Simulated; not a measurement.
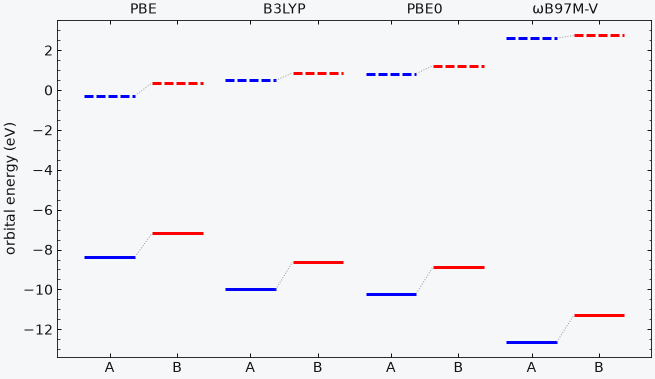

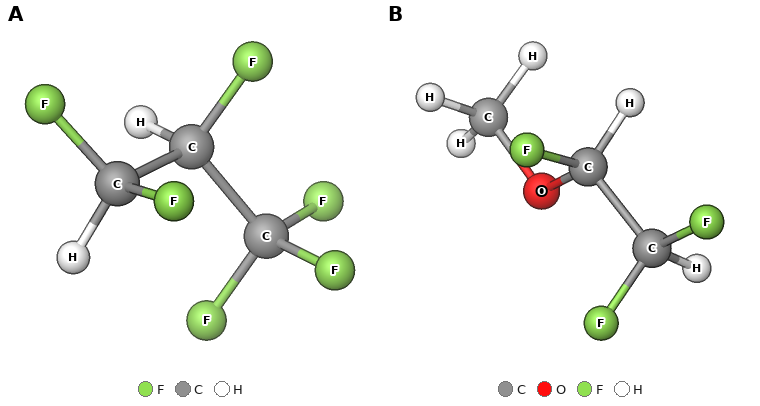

One change: A, C₃H₂F₆ (SMILES FC(F)[C@@H](F)C(F)(F)F), becomes B, C₃H₅F₃O (SMILES CO[C@@H](F)C(F)F). CF₃ (bound through C) on C is replaced by CH₃O (bound through O). HOMO (solid) and LUMO (dashed) computed in def2-TZVPP at PBE0-D4/def2-TZVP geometries, both minima by their frequencies, gas phase. Empty levels above zero depend strongly on the basis.

**What does the change do to HOMO and LUMO?**

PBE: the HOMO rises by 1.17 eV, the LUMO rises by 0.64 eV, and the separation goes from 8.09 to 7.55 eV. B3LYP: the HOMO rises by 1.38 eV, the LUMO rises by 0.38 eV, and the separation goes from 10.49 to 9.50 eV. PBE0: the HOMO rises by 1.35 eV, the LUMO rises by 0.40 eV, and the separation goes from 11.04 to 10.09 eV. ωB97M-V: the HOMO rises by 1.34 eV, the LUMO rises by 0.13 eV, and the separation goes from 15.24 to 14.03 eV.

**Do the functionals agree on the effect?**

They agree on the direction for both levels; the HOMO shift lies between 1.17 and 1.38 eV and the LUMO shift between 0.13 and 0.64 eV, while the separations themselves differ by up to 7.2 eV between functionals.

Known limits of this run: one conformer of each flexible molecule.
